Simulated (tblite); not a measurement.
# Run report: C₈H₁₂, geometry relaxation

System: C₈H₁₂, SMILES C=CC1=CCCCC1.
Method: GFN2-xTB geometry optimisation, gas phase (tblite 0.8.0).

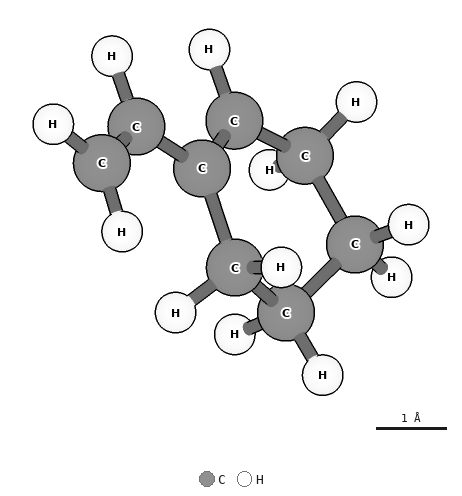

*The input geometry (ball-and-stick view, seen at a tilt).*

**Input file**
```
{"job": {"xc": "GFN2-xTB", "basis": "xTB", "kind": "relax"}, "charge": 0, "multiplicity": 1}
C      3.049400     0.799200    -0.175500
C      2.162600     0.160000     0.598200
C      0.755200    -0.029900     0.354300
C     -0.023600    -0.628200     1.265500
C     -1.504600    -0.843900     1.141800
C     -2.128200    -0.020300     0.004100
C     -1.250400    -0.064700    -1.244000
C      0.162500     0.471500    -0.950200
H      2.765900     1.268900    -1.109200
H      4.078800     0.879100     0.124400
H      2.547200    -0.273000     1.533400
H      0.410800    -1.010500     2.199900
H     -1.692700    -1.907700     0.970300
H     -1.992700    -0.582500     2.075000
H     -3.130200    -0.388600    -0.216200
H     -2.242300     1.023700     0.342800
H     -1.709500     0.521300    -2.041200
H     -1.186000    -1.108500    -1.598900
H      0.793400     0.179400    -1.792100
H      0.129200     1.565300    -0.925100
```

The first line tells a small driver script what to run in tblite; the rest is the geometry in Å.

Run on 1 CPU thread, shared host.

Command:
```bash
OMP_NUM_THREADS=1 python <driver script> task.json out
```

**Output**
```
step      E/eV     max force
  0    -631.58162    0.991
  1    -631.60629    0.531
  2    -631.61152    0.282
  3    -631.61683    0.260
  4    -631.62195    0.128
  5    -631.62382    0.114
  6    -631.62593    0.101
  7    -631.62743    0.098
  8    -631.62862    0.091
  9    -631.62945    0.087
 10    -631.63032    0.082
 11    -631.63133    0.093
 12    -631.63236    0.072
 13    -631.63316    0.080
 14    -631.63391    0.071
 15    -631.63481    0.079
 16    -631.63580    0.080
 17    -631.63661    0.054
 18    -631.63717    0.050
 19    -631.63763    0.049
 20    -631.63808    0.054
 21    -631.63849    0.050
 22    -631.63878    0.040
 23    -631.63878    0.040
 24    -631.63889    0.032
 25    -631.63914    0.032
 26    -631.63919    0.026
 27    -631.63928    0.029
 28    -631.63937    0.014
 29    -631.63940    0.013
 30    -631.63945    0.011
 31    -631.63948    0.011
 32    -631.63949    0.009
 33    -631.63951    0.008
 34    -631.63952    0.008
 35    -631.63953    0.008
 36    -631.63954    0.008
 37    -631.63955    0.007
 38    -631.63956    0.008
 39    -631.63957    0.009
 40    -631.63959    0.010
 41    -631.63960    0.009
 42    -631.63961    0.008
 43    -631.63963    0.008
 44    -631.63964    0.009
 45    -631.63966    0.009
 46    -631.63968    0.010
 47    -631.63969    0.007
 48    -631.63970    0.004
 49    -631.63970    0.004
 50    -631.63970    0.005
 51    -631.63971    0.005
 52    -631.63971    0.004
 53    -631.63971    0.005
 54    -631.63972    0.006
 55    -631.63972    0.007
 56    -631.63973    0.006
 57    -631.63973    0.006
 58    -631.63974    0.009
 59    -631.63975    0.012
 60    -631.63976    0.012
 61    -631.63977    0.008
 62    -631.63978    0.006
 63    -631.63979    0.004
 64    -631.63979    0.004
 65    -631.63979    0.004
 66    -631.63980    0.005
 67    -631.63980    0.005
 68    -631.63980    0.004
```

**Trajectory as extended XYZ (Å, eV, eV/Å), 5 of the 12 frames kept, from step=0 to step=68**
```
20
Properties=species:S:1:pos:R:3:forces:R:3 step=0 energy=-631.58162
C     3.0494    0.7992   -0.1755   -0.6110  -0.1500   0.1020
C     2.1626    0.1600    0.5982    0.9710   0.0590   0.1890
C     0.7552   -0.0299    0.3543   -0.7160  -0.0950  -0.3120
C    -0.0236   -0.6282    1.2655    0.0080  -0.1190   0.3330
C    -1.5046   -0.8439    1.1418    0.1630   0.1570  -0.5010
C    -2.1282   -0.0203    0.0041    0.1590   0.3150   0.2700
C    -1.2504   -0.0647   -1.2440    0.1420  -0.3640   0.2550
C     0.1625    0.4715   -0.9502   -0.2460  -0.0980  -0.0170
H     2.7659    1.2689   -1.1092    0.1210  -0.0890   0.1770
H     4.0788    0.8791    0.1244    0.0200   0.0360  -0.0720
H     2.5472   -0.2730    1.5334   -0.3040   0.1410  -0.3520
H     0.4108   -1.0105    2.1999   -0.1170   0.2120  -0.4380
H    -1.6927   -1.9077    0.9703    0.0340  -0.0640  -0.0240
H    -1.9927   -0.5825    2.0750   -0.0450   0.0220   0.2550
H    -3.1302   -0.3886   -0.2162   -0.0150  -0.0800  -0.0400
H    -2.2423    1.0237    0.3428    0.1460  -0.2590  -0.1400
H    -1.7095    0.5213   -2.0412    0.0430   0.0310  -0.0140
H    -1.1860   -1.1085   -1.5989    0.0350   0.3140   0.1720
H     0.7934    0.1794   -1.7921    0.1720   0.0470   0.1080
H     0.1292    1.5653   -0.9251    0.0410  -0.0160   0.0470
20
Properties=species:S:1:pos:R:3:forces:R:3 step=18 energy=-631.63717
C     3.0117    0.7935   -0.1744    0.0090  -0.0120  -0.0180
C     2.1482    0.1455    0.5990    0.0180   0.0210  -0.0100
C     0.7283   -0.0328    0.3400    0.0100   0.0230  -0.0110
C    -0.0372   -0.6258    1.2603    0.0150   0.0060  -0.0130
C    -1.5083   -0.8466    1.1310    0.0130   0.0080  -0.0070
C    -2.1058    0.0079    0.0159   -0.0010  -0.0250   0.0030
C    -1.2327   -0.0853   -1.2307   -0.0080  -0.0080   0.0180
C     0.1558    0.4848   -0.9530   -0.0030  -0.0110  -0.0050
H     2.7253    1.2508   -1.1051    0.0100   0.0340  -0.0130
H     4.0481    0.8877    0.1000    0.0170   0.0020  -0.0030
H     2.5002   -0.2914    1.5257   -0.0090   0.0020   0.0090
H     0.4188   -0.9869    2.1735   -0.0310  -0.0250   0.0050
H    -1.6845   -1.9097    0.9252   -0.0170   0.0330  -0.0040
H    -1.9937   -0.6217    2.0854   -0.0110  -0.0150  -0.0250
H    -3.1190   -0.3322   -0.2080   -0.0130   0.0380   0.0090
H    -2.1590    1.0490    0.3455    0.0070  -0.0390  -0.0300
H    -1.6971    0.4548   -2.0592    0.0150   0.0000   0.0170
H    -1.1377   -1.1326   -1.5278   -0.0190   0.0000   0.0330
H     0.8223    0.2233   -1.7780    0.0190  -0.0080   0.0120
H     0.1110    1.5783   -0.9082   -0.0200  -0.0230   0.0330
20
Properties=species:S:1:pos:R:3:forces:R:3 step=37 energy=-631.63955
C     3.0137    0.7976   -0.1795    0.0000   0.0030  -0.0010
C     2.1508    0.1504    0.5963   -0.0010  -0.0010   0.0030
C     0.7296   -0.0325    0.3433    0.0040  -0.0010   0.0010
C    -0.0380   -0.6294    1.2598    0.0050  -0.0040  -0.0020
C    -1.5104   -0.8462    1.1263    0.0020   0.0000   0.0030
C    -2.1050    0.0137    0.0156    0.0020   0.0000   0.0000
C    -1.2319   -0.0950   -1.2279    0.0040   0.0010  -0.0020
C     0.1534    0.4815   -0.9488    0.0050   0.0010   0.0020
H     2.7291    1.2648   -1.1066   -0.0010   0.0000   0.0030
H     4.0515    0.8878    0.0934   -0.0050   0.0030  -0.0010
H     2.5054   -0.2864    1.5224   -0.0050  -0.0030  -0.0020
H     0.4098   -1.0004    2.1730    0.0000  -0.0020   0.0010
H    -1.6916   -1.9059    0.9115   -0.0010   0.0000   0.0000
H    -1.9988   -0.6287    2.0802   -0.0030   0.0010   0.0020
H    -3.1250   -0.3089   -0.2026   -0.0020   0.0070   0.0000
H    -2.1412    1.0557    0.3405    0.0000   0.0000   0.0000
H    -1.6902    0.4374   -2.0639   -0.0030  -0.0030  -0.0040
H    -1.1386   -1.1464   -1.5090    0.0010  -0.0020   0.0020
H     0.8262    0.2281   -1.7709   -0.0030   0.0020  -0.0030
H     0.0960    1.5735   -0.8959    0.0000   0.0000  -0.0040
20
Properties=species:S:1:pos:R:3:forces:R:3 step=49 energy=-631.63970
C     3.0111    0.8021   -0.1774    0.0000   0.0010   0.0000
C     2.1507    0.1482    0.5955    0.0000   0.0010   0.0000
C     0.7299   -0.0352    0.3417   -0.0010  -0.0020   0.0000
C    -0.0376   -0.6338    1.2572   -0.0010  -0.0040   0.0000
C    -1.5112   -0.8453    1.1262   -0.0020   0.0010  -0.0010
C    -2.1028    0.0175    0.0161    0.0010   0.0000  -0.0020
C    -1.2308   -0.0985   -1.2276    0.0010   0.0000   0.0000
C     0.1537    0.4802   -0.9499    0.0000   0.0000   0.0000
H     2.7241    1.2721   -1.1022   -0.0030   0.0030   0.0000
H     4.0486    0.8957    0.0949    0.0010  -0.0010   0.0030
H     2.5053   -0.2922    1.5198    0.0020  -0.0020  -0.0010
H     0.4100   -1.0085    2.1689    0.0020   0.0020   0.0020
H    -1.6976   -1.9041    0.9115    0.0010   0.0010   0.0000
H    -1.9974   -0.6259    2.0809    0.0010   0.0020   0.0000
H    -3.1255   -0.2974   -0.2005    0.0010   0.0000   0.0020
H    -2.1312    1.0601    0.3403   -0.0010  -0.0020  -0.0010
H    -1.6894    0.4272   -2.0677    0.0000   0.0010   0.0020
H    -1.1360   -1.1519   -1.5008   -0.0020   0.0000  -0.0020
H     0.8262    0.2284   -1.7727    0.0000  -0.0020   0.0000
H     0.0945    1.5721   -0.8968    0.0000   0.0010  -0.0010
20
Properties=species:S:1:pos:R:3:forces:R:3 step=68 energy=-631.63980
C     3.0084    0.8100   -0.1730   -0.0020  -0.0010   0.0010
C     2.1520    0.1427    0.5927   -0.0010   0.0010   0.0000
C     0.7312   -0.0408    0.3393   -0.0040   0.0000   0.0010
C    -0.0369   -0.6364    1.2564   -0.0030  -0.0020   0.0010
C    -1.5114   -0.8427    1.1277    0.0000   0.0000   0.0000
C    -2.1015    0.0188    0.0158    0.0010   0.0000   0.0010
C    -1.2311   -0.1009   -1.2288    0.0000   0.0010   0.0000
C     0.1553    0.4740   -0.9527   -0.0010  -0.0010   0.0000
H     2.7170    1.2914   -1.0905    0.0000   0.0020  -0.0030
H     4.0458    0.9045    0.0991    0.0020  -0.0010   0.0000
H     2.5096   -0.3077    1.5110    0.0030  -0.0020   0.0020
H     0.4106   -1.0097    2.1689    0.0010   0.0010  -0.0020
H    -1.7024   -1.9017    0.9176    0.0010   0.0020  -0.0010
H    -1.9954   -0.6172    2.0822    0.0010  -0.0020  -0.0010
H    -3.1253   -0.2938   -0.1990    0.0020   0.0000   0.0000
H    -2.1268    1.0621    0.3376   -0.0020   0.0000   0.0000
H    -1.6891    0.4270   -2.0678    0.0000   0.0000  -0.0020
H    -1.1408   -1.1544   -1.5029    0.0010   0.0010   0.0030
H     0.8270    0.2192   -1.7753    0.0000   0.0000   0.0000
H     0.0987    1.5662   -0.9011    0.0010  -0.0010  -0.0020
```

**Summary**

- outcome: converged
- total energy: −631.6398 eV
- peak memory: 0.2 GiB

Run time: the GFN2-xTB geometry optimisation behind this (20 atoms in its input) took 0.45 s on one thread of Arm Neoverse V1. The machine was shared with other jobs.
